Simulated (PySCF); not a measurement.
## Electronic structure of AsAt (triplet) in real space

```xyz
2

As    0.0000    0.0000   -1.9229
At    0.0000    0.0000    0.6861
```

Core potentials replace the inner electrons of At.

Method: PySCF, PBE0/def2-SVP, non-relativistic Hamiltonian with scalar-relativistic core potentials where named, at a bond length of 2.609 Å.

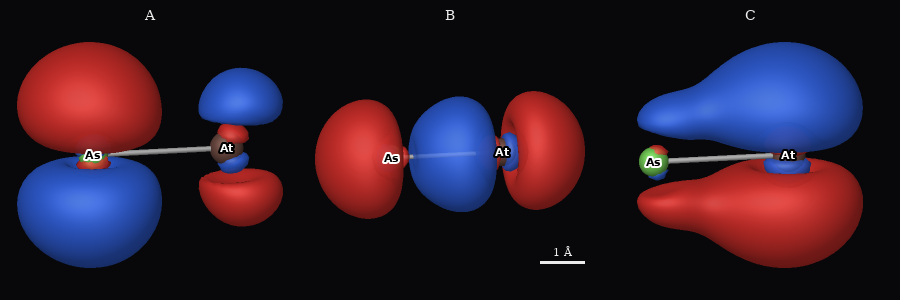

Figure 1. Three frontier β-spin orbitals, each drawn at the value that holds 80 % of its norm (red and blue are the two phases), in no order; of a degenerate pair one member is drawn.

### Name the orbitals and rank them from lowest to highest energy.

Orbital B: σ, occupied in this spin, −8.72 eV; shared between the atoms (As 45 %, At 55 %).
Orbital C: π, occupied in this spin, −7.66 eV; mainly on At (90 %).
Orbital A: π, empty in this spin, −2.93 eV; mainly on As (90 %).

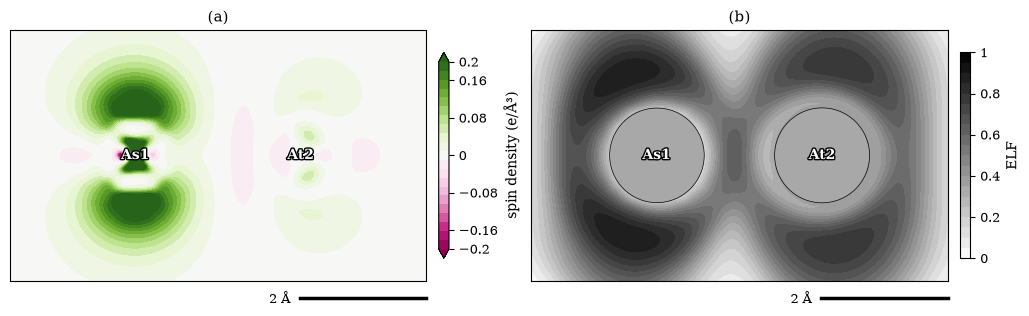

Figure 2. (a) spin density (α minus β); (b) electron localisation function on a plane that holds the molecular axis. Grey discs cover the atomic cores in the ELF map.

### Interpret the plot.

The plane passes through As and At nuclei. As–At (2.61 Å): the ELF peaks at about 0.65 between the atoms. The ELF also peaks beside At2 and As1, away from the bonds: non-bonding electrons, paired or unpaired. The unpaired spin (2 electrons) lies mostly on As1 (about 1.8) and At2 (about 0.2), in electrons by Hirshfeld's partition.

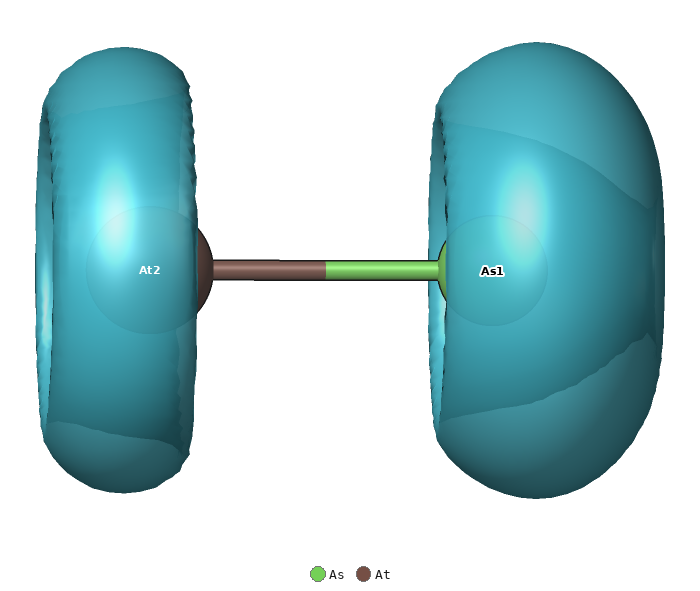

Figure 3. Isosurface of the electron localisation function at 0.75 (cyan), seen from one side. Core shells and regions of very low density are left out.

### What do the ELF domains correspond to?

The ELF exceeds this value in one ring or bowl of non-bonding electrons around As and one ring or bowl of non-bonding electrons around At.
